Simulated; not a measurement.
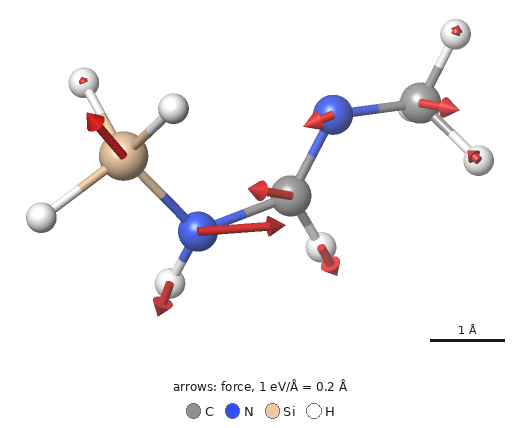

Starting geometry of C2H8N2Si (coarse preliminary run) with the computed forces as red arrows. A ball-and-stick model, seen at a tilt.

The start comes from a force field.

Method: RKS PBE-D4/def2-SVP.

Input file:
```yaml
crystal:
  periodic: [false, false, false]
  atoms:
    - {symbol: C, position_ang: [-2.288200, 0.301300, 0.169400]}
    - {symbol: N, position_ang: [-0.909100, 0.269000, 0.435400]}
    - {symbol: C, position_ang: [-0.220900, 0.088600, -0.627600]}
    - {symbol: N, position_ang: [1.243800, -0.005000, -0.717000]}
    - {symbol: Si, position_ang: [2.124000, -0.303900, 0.613500]}
    - {symbol: H, position_ang: [-2.573000, 1.222100, -0.479300]}
    - {symbol: H, position_ang: [-2.673100, -0.569500, -0.313200]}
    - {symbol: H, position_ang: [-2.840100, 0.486500, 1.093600]}
    - {symbol: H, position_ang: [-0.655900, 0.023300, -1.570200]}
    - {symbol: H, position_ang: [1.528700, -0.410900, -1.548000]}
    - {symbol: H, position_ang: [1.838100, -1.660200, 1.161700]}
    - {symbol: H, position_ang: [3.540500, -0.266300, 0.161100]}
    - {symbol: H, position_ang: [1.905600, 0.790100, 1.635300]}
basis:
  gaussian: {orbitals: def2-SVP}
hamiltonian: {xc: pbe, dispersion: d4}
relax: {f_tol: 0.03, max_steps: 200}
```

Run as
```bash
dft run in.yaml --threads 4 --pin off --events-out ev --progress --plain --max-ram 10444MiB
```

Is this structure relaxed? If not, where do the atoms go?

It isn't relaxed: the largest force vector, on N4, is 6.23 eV/Å. The final displacements have little in common with the starting forces (cosine between the two patterns 0.05). The largest move after the best rigid fit is that of H7, 0.93 Å. By element the largest moves are H 0.93 Å, N 0.31 Å, C 0.26 Å, Si 0.17 Å. Among the contacts that change: N4–Si5 1.623 → 1.780 Å, C3–N4 1.470 → 1.376 Å, C3–H9 1.040 → 1.119 Å, N4–H10 0.968 → 1.020 Å. Bond angles that change, for instance: C1–N2–C3 112.0° → 119.8°, N2–C3–N4 126.5° → 119.4°, C3–N4–H10 111.8° → 118.2°. Among other motions, groups turn about C1–N2 by about 60°. Over 19 accepted moves (22 points after the start) the energy falls by 25.1 kcal/mol. Largest force component: 5.9 eV/Å at the start, 0.025 eV/Å at the end. The line search rejected the trial steps at points 12, 16, 21 of the run, counted from 0. The forces were under the threshold at step 17 (counted from 0), but the run went on from there. The run took 30 s on 4 threads of Arm Neoverse V1, on a shared host.
